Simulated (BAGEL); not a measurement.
**C5H8 (1,2-pentadiene): HF/6-31G(d) (density fitting with cc-pvqz-jkfit, spherical functions)**

What is the energy change on altering one bond length of C5H8 (1,2-pentadiene) at HF/6-31G* (density fitting with cc-pvqz-jkfit, spherical functions)? 

The calculation is run with BAGEL 1.2.2.

1 further run of the same task is left out (set aside as unsound or not needed). Runs told in other sessions of the task aren't counted.

## 1. Starting point

The species is C5H8 (13 atoms), meant as a singlet with charge 0. SMILES: `C=C=CCC`. The shape is that of a PBE0-D4/def2-TZVP optimisation. This is one conformer, not always the lowest.

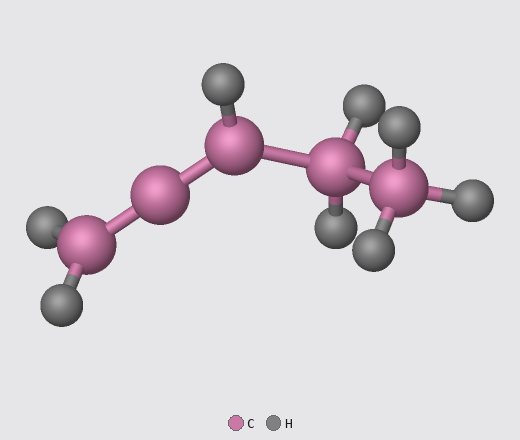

The structure, seen from a chosen angle (carbon pink, hydrogen grey).

## 2. The energy at HF/6-31G(d) (density fitting with cc-pvqz-jkfit, spherical functions)

calc.json reads:

```json
{ "bagel": [

{
  "title": "molecule",
  "basis": "6-31gs.json",
  "df_basis": "cc-pvqz-jkfit",
  "angstrom": "true",
  "geometry": [
    { "atom": "C", "xyz": [      -0.976600,       1.933890,       1.701710 ] },
    { "atom": "C", "xyz": [      -0.354850,       0.898190,       1.219210 ] },
    { "atom": "C", "xyz": [       0.270490,      -0.131500,       0.727920 ] },
    { "atom": "C", "xyz": [       0.754740,      -0.244700,      -0.688550 ] },
    { "atom": "C", "xyz": [       0.112700,      -1.411880,      -1.426760 ] },
    { "atom": "H", "xyz": [      -2.058220,       2.014300,       1.656090 ] },
    { "atom": "H", "xyz": [      -0.434470,       2.750410,       2.168460 ] },
    { "atom": "H", "xyz": [       0.445970,      -0.986030,       1.380810 ] },
    { "atom": "H", "xyz": [       0.555030,       0.692320,      -1.213330 ] },
    { "atom": "H", "xyz": [       1.843030,      -0.376490,      -0.679690 ] },
    { "atom": "H", "xyz": [       0.307700,      -2.357700,      -0.914260 ] },
    { "atom": "H", "xyz": [      -0.970410,      -1.285160,      -1.488630 ] },
    { "atom": "H", "xyz": [       0.504880,      -1.495640,      -2.442980 ] }
  ]
},

{
  "title": "hf"
},

{
  "title": "print",
  "file": "orbitals.molden",
  "orbitals": "true"
}

]}
```

The basis set 6-31G* is read from a file made from the Basis Set Exchange's data (not shown).

The run is started by

```
$ BAGEL_NUM_THREADS=1 BAGEL calc.json > calc.out
```

Output:

```text
* using 1 threads per process

  ===============================================================
  ===============================================================

  *** Geometry ***

  { "atom" : "C", "xyz" : [     -1.845507,      3.654522,      3.215766 ] },
  { "atom" : "C", "xyz" : [     -0.670569,      1.697333,      2.303973 ] },
  { "atom" : "C", "xyz" : [      0.511152,     -0.248499,      1.375569 ] },
  { "atom" : "C", "xyz" : [      1.426252,     -0.462416,     -1.301171 ] },
  { "atom" : "C", "xyz" : [      0.212972,     -2.668067,     -2.696186 ] },
  { "atom" : "H", "xyz" : [     -3.889472,      3.806475,      3.129557 ] },
  { "atom" : "H", "xyz" : [     -0.821029,      5.197522,      4.097796 ] },
  { "atom" : "H", "xyz" : [      0.842761,     -1.863327,      2.609353 ] },
  { "atom" : "H", "xyz" : [      1.048855,      1.308295,     -2.292861 ] },
  { "atom" : "H", "xyz" : [      3.482822,     -0.711463,     -1.284428 ] },
  { "atom" : "H", "xyz" : [      0.581469,     -4.455407,     -1.727701 ] },
  { "atom" : "H", "xyz" : [     -1.833809,     -2.428600,     -2.813103 ] },
  { "atom" : "H", "xyz" : [      0.954085,     -2.826350,     -4.616563 ] },

  Number of auxiliary basis functions:      938

  Since a DF basis is specified, we compute 2- and 3-index integrals:
    o Being stored without compression. Storage requirement is 0.055 GB

  Number of basis functions:       86
  Number of electrons      :       38

    * METHOD: MOLECULE                             1.17

  *** RHF ***

  === Nuclear Repulsion ===
   154.1964967071

      * DIIS with orbital gradients will be used.

  === RHF iteration (6-31gs.json) ===
      0       -193.80790958          0.01395712           0.19
      1       -193.92037569          0.00442527           0.19
      2       -193.93151653          0.00152968           0.19
      3       -193.93292649          0.00026593           0.18
      4       -193.93297391          0.00009438           0.19
      5       -193.93298291          0.00003087           0.19
      6       -193.93298389          0.00001199           0.19
      7       -193.93298410          0.00000407           0.19
      8       -193.93298412          0.00000068           0.19
      9       -193.93298412          0.00000034           0.19
     10       -193.93298412          0.00000008           0.19
     11       -193.93298412          0.00000003           0.19
     12       -193.93298412          0.00000001           0.19
     13       -193.93298412          0.00000000           0.19
    * SCF iteration converged.

    * Permanent dipole moment:
           (   -0.059818,     0.078250,     0.107373) a.u.

    * METHOD: HF                                   3.01

    * METHOD: PRINT                                0.02

  ===============================================================
```

Run time: 4.5 s. Hardware: 1 thread of Arm Neoverse V1, shared host; peak memory 0.2 GiB.

## 3. The distorted shape at the same level

input.json reads:

```json
{ "bagel": [

{
  "title": "molecule",
  "basis": "6-31gs.json",
  "df_basis": "cc-pvqz-jkfit",
  "angstrom": true,
  "geometry": [
    { "atom": "C", "xyz": [   -1.029242,    2.190240,    1.505850 ] },
    { "atom": "C", "xyz": [   -0.407492,    1.154540,    1.023350 ] },
    { "atom": "C", "xyz": [    0.217848,    0.124850,    0.532060 ] },
    { "atom": "C", "xyz": [    0.702098,    0.011650,   -0.884410 ] },
    { "atom": "C", "xyz": [    0.060058,   -1.155530,   -1.622620 ] },
    { "atom": "H", "xyz": [   -2.110862,    2.270650,    1.460230 ] },
    { "atom": "H", "xyz": [   -0.487112,    3.006760,    1.972600 ] },
    { "atom": "H", "xyz": [    0.445970,   -0.986030,    1.380810 ] },
    { "atom": "H", "xyz": [    0.502388,    0.948670,   -1.409190 ] },
    { "atom": "H", "xyz": [    1.790388,   -0.120140,   -0.875550 ] },
    { "atom": "H", "xyz": [    0.255058,   -2.101350,   -1.110120 ] },
    { "atom": "H", "xyz": [   -1.023052,   -1.028810,   -1.684490 ] },
    { "atom": "H", "xyz": [    0.452238,   -1.239290,   -2.638840 ] }
  ]
},
{
  "title": "hf"
},
{
  "title": "print",
  "file": "orbitals.molden",
  "orbitals": true
}

]}
```

The basis set 6-31G* is read from a file made from the Basis Set Exchange's data (not shown).

The run is started by

```
$ BAGEL_NUM_THREADS=1 BAGEL input.json > input.out
```

Output:

```text
* using 1 threads per process

  ===============================================================
  ===============================================================

  *** Geometry ***

  { "atom" : "C", "xyz" : [     -1.944985,      4.138954,      2.845644 ] },
  { "atom" : "C", "xyz" : [     -0.770048,      2.181764,      1.933851 ] },
  { "atom" : "C", "xyz" : [      0.411673,      0.235932,      1.005448 ] },
  { "atom" : "C", "xyz" : [      1.326773,      0.022015,     -1.671293 ] },
  { "atom" : "C", "xyz" : [      0.113493,     -2.183635,     -3.066307 ] },
  { "atom" : "H", "xyz" : [     -3.988951,      4.290907,      2.759435 ] },
  { "atom" : "H", "xyz" : [     -0.920508,      5.681953,      3.727674 ] },
  { "atom" : "H", "xyz" : [      0.842761,     -1.863327,      2.609353 ] },
  { "atom" : "H", "xyz" : [      0.949376,      1.792726,     -2.662983 ] },
  { "atom" : "H", "xyz" : [      3.383343,     -0.227032,     -1.654550 ] },
  { "atom" : "H", "xyz" : [      0.481990,     -3.970976,     -2.097823 ] },
  { "atom" : "H", "xyz" : [     -1.933288,     -1.944169,     -3.183225 ] },
  { "atom" : "H", "xyz" : [      0.854606,     -2.341919,     -4.986685 ] },

  Number of auxiliary basis functions:      938

  Since a DF basis is specified, we compute 2- and 3-index integrals:
    o Being stored without compression. Storage requirement is 0.055 GB

  Number of basis functions:       86
  Number of electrons      :       38

    * METHOD: MOLECULE                             1.18

  *** RHF ***

  === Nuclear Repulsion ===
   152.9907325457

      * DIIS with orbital gradients will be used.

  === RHF iteration (6-31gs.json) ===
      0       -193.75925548          0.01412701           0.19
      1       -193.87493735          0.00466109           0.19
      2       -193.88739472          0.00156942           0.18
      3       -193.88889731          0.00019236           0.18
      4       -193.88892947          0.00009458           0.19
      5       -193.88893593          0.00002202           0.19
      6       -193.88893655          0.00001212           0.19
      7       -193.88893669          0.00000395           0.19
      8       -193.88893672          0.00000103           0.19
      9       -193.88893672          0.00000044           0.19
     10       -193.88893672          0.00000012           0.19
     11       -193.88893672          0.00000005           0.19
     12       -193.88893672          0.00000001           0.19
     13       -193.88893672          0.00000001           0.19
    * SCF iteration converged.

    * Permanent dipole moment:
           (   -0.023669,    -0.035320,     0.161227) a.u.

    * METHOD: HF                                   3.04

    * METHOD: PRINT                                0.02

  ===============================================================
```

It took 4.5 s on 1 thread of Arm Neoverse V1, shared host; peak memory 0.2 GiB.

## 4. Results

Level: HF/6-31G* (density fitting with cc-pvqz-jkfit, spherical functions).

```
                                                         quantity          value
                                        first shape: total energy  -193.93298 Eh
                                       first shape: dipole moment         0.37 D
                                         first shape: HOMO energy       -9.63 eV
                                         first shape: LUMO energy        4.97 eV
                                       first shape: HOMO–LUMO gap       14.60 eV
                                    distorted shape: total energy  -193.88894 Eh
                                   distorted shape: dipole moment         0.42 D
                                     distorted shape: HOMO energy       -9.71 eV
                                     distorted shape: LUMO energy        4.10 eV
                                   distorted shape: HOMO–LUMO gap       13.81 eV
energy change with the C3–H8 bond stretched from 1.090 to 1.416 Å       1.199 eV
```

What this shows: With the C3–H8 bond stretched from 1.090 to 1.416 Å the energy rises by 1.20 eV (116 kJ/mol). The first shape isn't relaxed at this level, so the change isn't measured from a minimum.
